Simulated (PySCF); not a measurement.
**C7H5P: runs on many settings**

Aim: see how C7H5P (`C#Cc1ccpcc1`) answers to the choice of functional, basis, grid and SCF options.

Programs: PySCF 2.14.0, with density-fitted response routines of our own. Each step states its level of theory. These are calculated values for one molecule in the gas phase, unless marked as measured. Atoms are numbered from 0 throughout.

## 1. The molecule as given

13 atoms, charge 0, multiplicity 1; geometry from: GFN2-xTB.

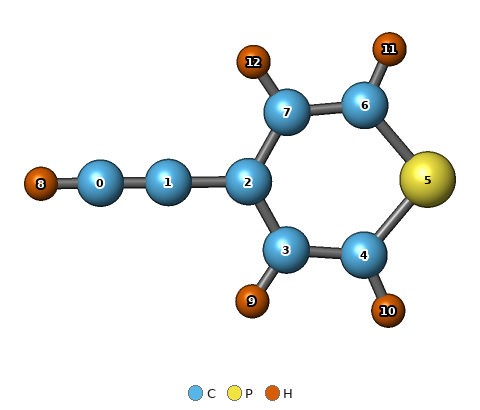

The starting geometry (carbon blue, phosphorus yellow, hydrogen orange), atoms numbered.

## 2. Nuclear shieldings: PBE0/pcSseg-1

The job: settings as JSON, then the geometry in Å.

```
{"job": {"kind": "nmr", "xc": "PBE0", "basis": "pcSseg-1"}, "charge": 0, "multiplicity": 1}
C      3.022665    -0.426914    -0.414482
C      1.844348    -0.259375    -0.253618
C      0.456010    -0.063455    -0.063732
C     -0.075579     1.218135    -0.224702
C     -1.409332     1.510555    -0.063084
P     -2.652272     0.372413     0.357204
C     -1.697778    -1.073301     0.482745
C     -0.340591    -1.158182     0.279710
H      4.052066    -0.572960    -0.554257
H      0.608877     2.014787    -0.489578
H     -1.728550     2.535805    -0.207716
H     -2.232491    -1.978365     0.745176
H      0.148237    -2.118655     0.388606
```

Method: GIAO PBE0/pcSseg-1 NMR shielding, non-relativistic, gas phase.

On the command line:

```
$ OMP_NUM_THREADS=1 python probes_run.py task.json out
```

One launch serves the whole session: the jobs run in the order shown.

Standard output:

```text
coarse grid: 12328 points
cycle   1  E = -610.4320560717  dE =  1.395e+00  |g| = 3.763e-01  |ddm| = 3.967e+00
cycle   2  E = -610.4299581687  dE =  2.098e-03  |g| = 3.809e-01  |ddm| = 9.686e-01
cycle   3  E = -610.4676475879  dE = -3.769e-02  |g| = 7.774e-02  |ddm| = 5.625e-01
cycle   4  E = -610.4694028332  dE = -1.755e-03  |g| = 2.386e-02  |ddm| = 1.602e-01
cycle   5  E = -610.4695425657  dE = -1.397e-04  |g| = 7.670e-03  |ddm| = 3.063e-02
cycle   6  E = -610.4695544300  dE = -1.186e-05  |g| = 3.172e-03  |ddm| = 1.037e-02
cycle   7  E = -610.4695572656  dE = -2.836e-06  |g| = 1.101e-03  |ddm| = 5.344e-03
final grid: 117248 points
cycle   8  E = -610.5199333203  dE = -2.202e-05  |g| = 8.440e-03  |ddm| = 5.961e-02
cycle   9  E = -610.5198888272  dE =  4.449e-05  |g| = 1.476e-02  |ddm| = 2.872e-02
cycle  10  E = -610.5199525316  dE = -6.370e-05  |g| = 2.694e-03  |ddm| = 2.040e-02
cycle  11  E = -610.5199542668  dE = -1.735e-06  |g| = 5.366e-04  |ddm| = 2.350e-03
cycle  12  E = -610.5199543442  dE = -7.736e-08  |g| = 1.277e-04  |ddm| = 8.783e-04
cycle  13  E = -610.5199543479  dE = -3.731e-09  |g| = 5.188e-05  |ddm| = 1.669e-04
cycle  14  E = -610.5199543486  dE = -6.225e-10  |g| = 1.564e-05  |ddm| = 6.610e-05
converged SCF energy = -610.5199543486

GIAO shielding tensors (ppm)
atom      isotropic    diamagn.    paramagn.     s11        s22        s33       span
  0 C       95.797     259.640    -163.844     38.897     47.678    200.815    161.919
  1 C       96.319     247.753    -151.434    -11.848      3.268    297.537    309.385
  2 C       60.150     260.123    -199.972    -35.879     42.085    174.245    210.124
  3 C       43.573     249.136    -205.563    -67.960     28.083    170.597    238.556
  4 C       22.028     261.263    -239.235   -145.858     28.757    183.186    329.045
  5 P       80.631     965.884    -885.253   -226.841    -63.132    531.866    758.707
  6 C       22.037     261.262    -239.225   -145.842     28.770    183.182    329.025
  7 C       43.519     249.141    -205.621    -68.058     28.101    170.515    238.573
  8 H       28.635      34.050      -5.415     24.401     25.299     36.205     11.804
  9 H       23.333      30.788      -7.455     19.022     22.727     28.249      9.227
 10 H       22.461      29.318      -6.856     19.747     20.673     26.964      7.217
 11 H       22.462      29.322      -6.860     19.747     20.674     26.964      7.217
 12 H       23.331      30.794      -7.463     19.019     22.720     28.254      9.235
```

It took 45 s on 1 thread of Arm Neoverse N1, shared host; peak memory 0.78 GiB.

The references, computed at this level on geometries of the same kind, shield at (ppm): 1H TMS 31.72, 13C TMS 186.9, 31P H3PO4 318.4. Their shielding less the atom's gives the shift. The references are single molecules in the gas phase, so shifts against H2O, NH3, PH3, H3PO4 or CFCl3 are not on the usual liquid scales and can be off by tens of ppm. Atoms listed in one row are averaged.

```csv
atoms,environment,σ (ppm),δ (ppm),δ scaled to CDCl3
"C4, C6",aromatic CH,22.0,164.9,159.0
"C3, C7",aromatic CH,43.5,143.4,138.0
C2,substituted aromatic carbon,60.2,126.8,121.8
C0,terminal alkyne carbon,95.8,91.1,87.0
C1,alkyne carbon,96.3,90.6,86.5
"H10, H11",hydrogen on an aromatic CH,22.46,9.26,8.83
"H9, H12",hydrogen on an aromatic CH,23.33,8.39,8.01
H8,hydrogen on a terminal alkyne carbon,28.64,3.08,3.01
P5,"phosphorus bonded to 2 C, in a 6-membered ring",80.6,237.7,–
```

The scaled column applies a straight-line fit of computed shieldings to shifts measured in CDCl3 (root-mean-square error 0.16 ppm for H, 1.9 ppm for C).

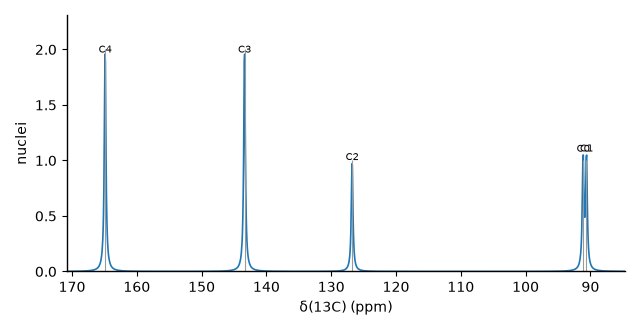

13C lines at the computed shifts, without couplings. Lines are broadened to a width of 0.30 ppm (Lorentzian).

Charges from the same density, by scheme (e):

| atoms | Mulliken | IAO | Hirshfeld | ESP fit |
| --- | --- | --- | --- | --- |
| C0 | -0.35 | -0.23 | -0.10 | -0.29 |
| C1 | 0.45 | -0.03 | -0.04 | -0.30 |
| C2 | -0.42 | -0.01 | 0.01 | 0.83 |
| C3, C7 | 0.06 | -0.12 | -0.03 | -0.67 |
| C4, C6 | -0.40 | -0.37 | -0.10 | 0.18 |
| P5 | 0.48 | 0.38 | 0.10 | -0.23 |

IAO charges:

C0 -0.23; C1 -0.03; C2 -0.01; C3 -0.12; C4 -0.37; P5 0.38; C6 -0.37; C7 -0.12; H8 0.21; H9 0.16; H10 0.17; H11 0.17; H12 0.16

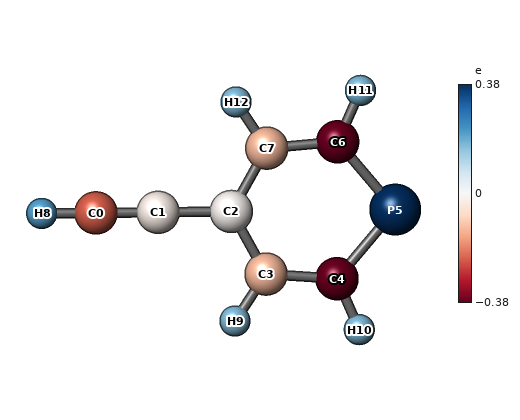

IAO charges, as colours on the atoms.

Mayer bond orders: C0–C1 2.33, C1–C2 1.01, C2–C3 1.39, C3–C4 1.48, C4–P5 1.30, P5–C6 1.30, C6–C7 1.48, C7–C2 1.39.

Ring of atoms C2, C3, C4, P5, C6, C7: NICS(0) -7.3, NICS(1) -10.4, NICS(1)zz -25.5 ppm (means of both faces).

## 3. Ultraviolet spectrum: PBE0/def2-SVPD

Settings changed since step 2:

```diff
@@ -1,2 +1,2 @@
-{"job": {"kind": "nmr", "xc": "PBE0", "basis": "pcSseg-1"}, "charge": 0, "multiplicity": 1}
+{"job": {"kind": "uv", "xc": "PBE0", "basis": "def2-SVPD", "nstates": 6, "ntriplets": 2}, "charge": 0, "multiplicity": 1}
 C      3.022665    -0.426914    -0.414482
```

With the program's defaults for keys left out, this is: TDDFT PBE0/def2-SVPD, vertical, gas phase, core orbitals frozen in the response.

Standard output:

```text
coarse grid: 12328 points
cycle   1  E = -610.1619742689  dE =  1.324e+00  |g| = 3.575e-01  |ddm| = 1.712e+01
cycle   2  E = -610.1584333054  dE =  3.541e-03  |g| = 3.684e-01  |ddm| = 3.748e+00
cycle   3  E = -610.1957997512  dE = -3.737e-02  |g| = 7.547e-02  |ddm| = 1.570e+00
cycle   4  E = -610.1974943488  dE = -1.695e-03  |g| = 2.534e-02  |ddm| = 3.335e-01
cycle   5  E = -610.1976545184  dE = -1.602e-04  |g| = 1.174e-02  |ddm| = 1.184e-01
cycle   6  E = -610.1976876901  dE = -3.317e-05  |g| = 4.105e-03  |ddm| = 3.604e-02
cycle   7  E = -610.1976918800  dE = -4.190e-06  |g| = 1.206e-03  |ddm| = 1.159e-02
final grid: 117248 points
cycle   8  E = -610.2779157776  dE = -2.327e-05  |g| = 7.789e-03  |ddm| = 2.512e-01
cycle   9  E = -610.2778804294  dE =  3.535e-05  |g| = 1.327e-02  |ddm| = 7.059e-02
cycle  10  E = -610.2779321668  dE = -5.174e-05  |g| = 2.518e-03  |ddm| = 4.044e-02
cycle  11  E = -610.2779337494  dE = -1.583e-06  |g| = 4.632e-04  |ddm| = 6.776e-03
cycle  12  E = -610.2779338100  dE = -6.069e-08  |g| = 9.891e-05  |ddm| = 1.917e-03
cycle  13  E = -610.2779338123  dE = -2.296e-09  |g| = 4.379e-05  |ddm| = 4.843e-04
cycle  14  E = -610.2779338128  dE = -4.429e-10  |g| = 1.517e-05  |ddm| = 1.524e-04
converged SCF energy = -610.2779338128

Static polarisability (au): isotropic 109.050, principal 60.190 97.896 169.065

Singlet excitations
state   eV       nm        f      main configurations
  1   4.5495    272.5   0.40827   H->L 0.94
  2   4.6231    268.2   0.00184   H->L+1 0.60, H-2->L 0.40
  3   4.7402    261.6   0.01404   H-1->L 0.99
  4   4.9974    248.1   0.00000   H-3->L 0.97
  5   5.4578    227.2   0.00000   H-1->L+1 0.99
  6   5.7075    217.2   0.17070   H-2->L 0.56, H->L+1 0.37

Triplet excitations (Tamm-Dancoff, eV): 2.7901 3.8478
```

It took 55 s on 1 thread of Arm Neoverse N1, shared host; peak memory 0.88 GiB.

The orbitals next to the gap, with their largest atomic shares:

| orbital | eV | atoms |
| --- | --- | --- |
| HOMO−3 | -8.33 | C0 42 %, C1 40 %, C2 6 % |
| HOMO−2 | -8.09 | C6 21 %, C4 21 %, C3 20 % |
| HOMO−1 | -7.94 | P5 65 %, C6 12 %, C4 12 % |
| HOMO | -6.88 | P5 22 %, C0 17 %, C2 13 % |
| LUMO | -2.00 | P5 31 %, C2 14 %, C6 12 % |
| LUMO+1 | -1.00 | C3 19 %, C7 19 %, C4 18 % |
| LUMO+2 | 0.72 | C0 14 %, C1 13 %, C7 10 % |

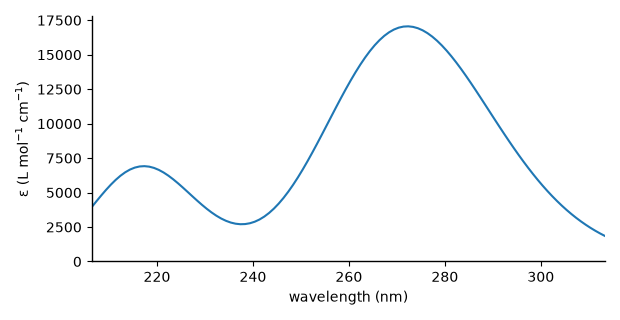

Absorption spectrum: each of the 6 states is a Gaussian band of 0.4 eV half-width at 1/e. Beyond the last state computed it falls off for lack of states.

Ground-state properties from the same run:

```csv
property,computed
dipole moment (D),1.09
polarisability (Å³),16.16
HOMO–LUMO gap (eV),4.88
−ε(HOMO) (eV),6.88
```

## 4. Excited states and response: CAM-B3LYP/Sadlej pVTZ

Settings changed since step 3:

```diff
@@ -1,2 +1,2 @@
-{"job": {"kind": "uv", "xc": "PBE0", "basis": "def2-SVPD", "nstates": 6, "ntriplets": 2}, "charge": 0, "multiplicity": 1}
+{"job": {"kind": "uv", "xc": "CAM-B3LYP", "basis": "Sadlej pVTZ", "nstates": 25, "ntriplets": 5, "tda": true, "scf": {"conv": 1e-08, "level_shift": 0.3}}, "charge": 0, "multiplicity": 1}
 C      3.022665    -0.426914    -0.414482
```

Level: TDA CAM-B3LYP/Sadlej pVTZ, vertical, gas phase, core orbitals frozen in the response.

Standard output:

```text
final grid: 117248 points
cycle   1  E = -610.8460835863  dE =  1.660e+00  |g| = 4.026e-01  |ddm| = 1.133e+02
cycle   2  E = -610.8976302457  dE = -5.155e-02  |g| = 1.712e-01  |ddm| = 2.068e+01
cycle   3  E = -610.9064646447  dE = -8.834e-03  |g| = 5.955e-02  |ddm| = 6.414e+00
cycle   4  E = -610.9078201157  dE = -1.355e-03  |g| = 2.409e-02  |ddm| = 1.462e+00
cycle   5  E = -610.9081313680  dE = -3.113e-04  |g| = 9.440e-03  |ddm| = 6.887e-01
cycle   6  E = -610.9082133831  dE = -8.202e-05  |g| = 4.782e-03  |ddm| = 3.081e-01
cycle   7  E = -610.9082429905  dE = -2.961e-05  |g| = 2.566e-03  |ddm| = 1.852e-01
cycle   8  E = -610.9082533619  dE = -1.037e-05  |g| = 1.510e-03  |ddm| = 8.566e-02
cycle   9  E = -610.9082571918  dE = -3.830e-06  |g| = 9.175e-04  |ddm| = 4.051e-02
cycle  10  E = -610.9082584807  dE = -1.289e-06  |g| = 5.601e-04  |ddm| = 2.014e-02
cycle  11  E = -610.9082589027  dE = -4.220e-07  |g| = 3.523e-04  |ddm| = 8.584e-03
cycle  12  E = -610.9082590322  dE = -1.295e-07  |g| = 2.051e-04  |ddm| = 3.190e-03
cycle  13  E = -610.9082590706  dE = -3.842e-08  |g| = 1.159e-04  |ddm| = 2.754e-03
cycle  14  E = -610.9082590814  dE = -1.078e-08  |g| = 6.157e-05  |ddm| = 8.669e-04
cycle  15  E = -610.9082590842  dE = -2.888e-09  |g| = 3.435e-05  |ddm| = 4.578e-04
level shift removed, Fock matrix diagonalised once more
converged SCF energy = -610.9082590842

Static polarisability (au): isotropic 111.989, principal 64.083 100.698 171.187

Singlet excitations
state   eV       nm        f      main configurations
  1   4.7191    262.7   0.00160   H->L+1 0.55, H-1->L 0.42
  2   4.8022    258.2   0.54643   H->L 0.88
  3   5.0020    247.9   0.02348   H-2->L 0.96
  4   5.3335    232.5   0.00000   H-3->L 0.88
  5   5.8066    213.5   0.00000   H-2->L+1 0.97
  6   6.0170    206.1   0.03173   H->L+2 0.90
  7   6.1644    201.1   0.26127   H-1->L 0.49, H->L+1 0.36
  8   6.1764    200.7   0.00200   H->L+9 0.36, H-5->L 0.18, H->L+3 0.13
  9   6.2512    198.3   0.00001   H-5->L 0.76, H->L+9 0.08
 10   6.3661    194.8   0.01618   H-4->L 0.61, H-1->L+1 0.10
 11   6.5980    187.9   0.00000   H->L+3 0.70
 12   6.6335    186.9   0.00160   H->L+4 0.84
 13   6.8405    181.3   0.00001   H->L+6 0.65, H->L+9 0.10
 14   6.8457    181.1   0.00233   H-3->L+1 0.70, H-5->L+1 0.28
 15   6.9373    178.7   0.28859   H->L+7 0.68, H-1->L+1 0.24
 16   7.0967    174.7   0.00153   H->L+5 0.48, H->L+8 0.32
 17   7.1156    174.2   0.38971   H-1->L+1 0.30, H-4->L 0.23, H->L+11 0.23
 18   7.1518    173.4   0.00021   H-1->L+2 0.80
 19   7.1766    172.8   0.02888   H->L+8 0.41, H->L+5 0.37
 20   7.3178    169.4   0.17352   H-2->L+2 0.60, H-2->L+4 0.16
 21   7.3203    169.4   0.00172   H-5->L+1 0.64, H-3->L+1 0.26
 22   7.3691    168.2   0.22233   H-1->L+1 0.18, H->L+15 0.16, H->L+11 0.14
 23   7.3975    167.6   0.00002   H-4->L+1 0.65, H-2->L+3 0.11, H-2->L+6 0.09
 24   7.4673    166.0   0.05130   H-3->L+2 0.64, H-3->L+4 0.22
 25   7.5670    163.8   0.01035   H-1->L+3 0.40, H->L+10 0.35

Triplet excitations (Tamm-Dancoff, eV): 2.8094 4.0335 4.1181 4.3991 4.5664
```

Run time: 2.4 min. Hardware: 1 thread of Arm Neoverse N1, shared host; peak memory 1.1 GiB.

This run: HOMO -7.95 eV, LUMO -1.05 eV; lowest singlet 4.72 eV.

## 5. NMR shieldings: revPBE/STO-3G

Settings changed since step 4:

```diff
@@ -1,2 +1,2 @@
-{"job": {"kind": "uv", "xc": "CAM-B3LYP", "basis": "Sadlej pVTZ", "nstates": 25, "ntriplets": 5, "tda": true, "scf": {"conv": 1e-08, "level_shift": 0.3}}, "charge": 0, "multiplicity": 1}
+{"job": {"kind": "nmr", "xc": "revPBE", "basis": "STO-3G", "pop": false, "grid": 3}, "charge": 0, "multiplicity": 1}
 C      3.022665    -0.426914    -0.414482
```

With the program's defaults for keys left out, this is: GIAO revPBE/STO-3G NMR shielding, non-relativistic, gas phase.

Standard output:

```text
coarse grid: 12328 points
cycle   1  E = -603.7652654558  dE =  1.147e+00  |g| = 2.533e-01  |ddm| = 5.567e+00
cycle   2  E = -603.7124170275  dE =  5.285e-02  |g| = 4.425e-01  |ddm| = 1.048e+00
cycle   3  E = -603.7844883408  dE = -7.207e-02  |g| = 9.514e-02  |ddm| = 8.497e-01
cycle   4  E = -603.7877735975  dE = -3.285e-03  |g| = 3.891e-02  |ddm| = 1.866e-01
cycle   5  E = -603.7881557706  dE = -3.822e-04  |g| = 1.649e-02  |ddm| = 5.603e-02
cycle   6  E = -603.7882175791  dE = -6.181e-05  |g| = 6.699e-03  |ddm| = 2.317e-02
cycle   7  E = -603.7882320521  dE = -1.447e-05  |g| = 1.526e-03  |ddm| = 1.143e-02
cycle   8  E = -603.7882330681  dE = -1.016e-06  |g| = 2.670e-04  |ddm| = 2.891e-03
final grid: 167048 points
cycle   9  E = -603.7490459534  dE =  8.480e-06  |g| = 8.686e-03  |ddm| = 2.480e-02
cycle  10  E = -603.7488998646  dE =  1.461e-04  |g| = 2.021e-02  |ddm| = 5.029e-02
cycle  11  E = -603.7490745044  dE = -1.746e-04  |g| = 2.748e-03  |ddm| = 3.773e-02
cycle  12  E = -603.7490763917  dE = -1.887e-06  |g| = 1.117e-03  |ddm| = 3.615e-03
cycle  13  E = -603.7490767690  dE = -3.773e-07  |g| = 2.826e-04  |ddm| = 1.657e-03
cycle  14  E = -603.7490767970  dE = -2.801e-08  |g| = 2.176e-05  |ddm| = 4.304e-04
cycle  15  E = -603.7490767971  dE = -1.023e-10  |g| = 1.353e-05  |ddm| = 4.340e-05
converged SCF energy = -603.7490767971

GIAO shielding tensors (ppm)
atom      isotropic    diamagn.    paramagn.     s11        s22        s33       span
  0 C      154.771     265.366    -110.595    124.945    130.354    209.014     84.070
  1 C      165.449     265.652    -100.203    105.620    107.006    283.721    178.101
  2 C      135.127     253.031    -117.904     80.428    111.435    213.517    133.089
  3 C      124.449     253.312    -128.863     49.515    105.874    217.957    168.443
  4 C      100.438     254.097    -153.660    -29.408    103.220    227.500    256.908
  5 P      230.153     954.937    -724.784   -184.312    186.340    688.431    872.743
  6 C      100.447     254.104    -153.657    -29.394    103.230    227.505    256.899
  7 C      124.423     253.320    -128.897     49.456    105.889    217.924    168.468
  8 H       29.387      31.666      -2.280     25.204     26.164     36.793     11.588
  9 H       25.453      31.733      -6.280     20.781     26.541     29.038      8.257
 10 H       24.302      30.097      -5.795     22.193     22.499     28.214      6.022
 11 H       24.302      30.102      -5.799     22.193     22.499     28.214      6.021
 12 H       25.451      31.743      -6.293     20.776     26.535     29.041      8.265
```

Run time: 14 s. Hardware: 1 thread of Arm Neoverse N1, shared host; peak memory 0.42 GiB.

Key values: δ C4 130.2, C3 106.2, C2 95.5, C0 75.9, H10 8.74, H9 7.59 ppm (means over like atoms).

(Continued in part 2 of 2.)
